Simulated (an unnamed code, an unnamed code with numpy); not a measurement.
# CdTe: Seebeck coefficient, 900 K against p-type doping, fitted and tested on a withheld row

System: CdTe, 1 Cd and 1 Te in the cell, space group F-43m. Cell as run: a = 4.638, b = 4.638, c = 4.638 Å, angles 60.0, 60.0, 60.0°, 2 atoms. From the study “Band extrema and thermoelectric coefficients of CdTe”.

Method: DFT r2SCAN, scalar-relativistic, plane waves, PAW; PAW set soft_1 (unnamed code). Settings shared by all rows: cutoff 500 eV. The valence top is 3-fold degenerate, so holes have several branches whose masses depend on direction. Spin–orbit coupling, left out here, would split a branch off, which lowers the hole density of states and the p-type Seebeck coefficient. Semilocal functionals usually give gaps that are too small, and light masses that are too light along with them. Spin–orbit coupling is left out, which can shift and split bands of the heavier elements.

Boltzmann transport in rigid bands with a constant relaxation time, without phonon drag. Mean of the diagonal.

The table, with one value held back:

```
p-type doping (cm⁻³)  Seebeck coefficient, 900 K (μV/K)
            1.000e17                              602.9
            1.000e18                              705.6
            3.000e18                              614.5
            1.000e19                              511.3
            3.000e19                              417.1
            1.000e20                                  ?
            3.000e20                              224.9
            1.000e21                              137.5
```

**Question.** Fit the rows given and predict the Seebeck coefficient, 900 K at p-type doping = 1.000e20 cm⁻³.

**Law.** For a non-degenerate semiconductor the Seebeck coefficient moves by (k/e) ln 10 = 198 μV/K for each decade of carriers, a straight line in log10 n. Only rows with |S| over 200 μV/K (a picked bound, near the onset of degeneracy) and past any maximum of |S| are used. In symbols, S = c0 + c1 log10 n, with Seebeck coefficient, 900 K in μV/K.

**Fit.** Least squares on 4 rows: the means are 19.3578 for log10 n and 441.95 for the value; the sums about the means are Sxx = 2.17065 and Sxy = -422.68. So c1 = Sxy/Sxx = -194.725 and c0 = 441.95 − c1 × 19.3578 = 4211.39.

```
p-type doping (cm⁻³)  log10 n  computed     fit  computed − fit
            3.000e18   18.477     614.5  613.46            1.04
            1.000e19       19     511.3  511.62           -0.32
            3.000e19   19.477     417.1  418.73           -1.63
            3.000e20   20.477     224.9  224.01            0.89
```

The slope is -195 μV/K a decade, 98 % of the non-degenerate 198.

**Prediction.** At p-type doping = 1.000e20 cm⁻³, log10 n = 20, so the law predicts 316.89 μV/K. The computed value is 315.0 μV/K, 1.89 below the prediction (0.6 % of it). The row lies between fitted rows, so this is an interpolation. The miss is 1.8 times the rms residual of the fit, 1.08.

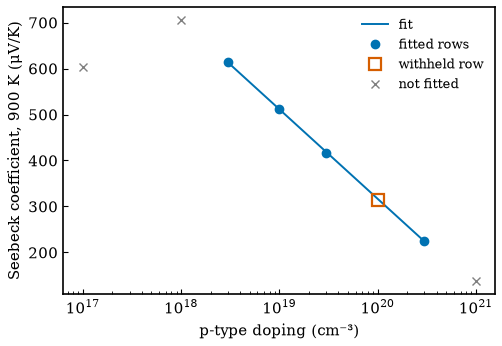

The rows, the fitted law and the withheld row.

Measured cost of this study's runs, whether or not they are used above (unnamed code, r2SCAN, CdTe, 2 atoms, k-mesh 6×6×6, cutoff 500 eV), all on 4 threads of Intel Xeon at 2.50GHz (Skylake/Cascade Lake), shared host:

| run | dense mesh | runs | wall time |
| --- | --- | --- | --- |
| SCF | – | 1 | 4.2 s |
| cell relaxation | – | 2 | 19 to 21 s each |
| SCF, dense-mesh levels and bands, from a saved state | 16×16×16 | 1 | 21 s |
| SCF and states at listed k-points, from a saved state | – | 1 | 14 s |

Each time is that of one step. Some steps read the files of earlier runs, which need not all be listed here.

[Launcher and loader lines and one remark on files are left out of these logs.]

[Logs are printed without paths, hosts, clocks, repeated set-up lines and the standing remarks that a program may print on its own settings, such as how far it seeks lower states.]

[Hosts, paths, dates, database ids (printed as entryN), source tags and the programs' standing remarks are cut or masked in the printed files.]
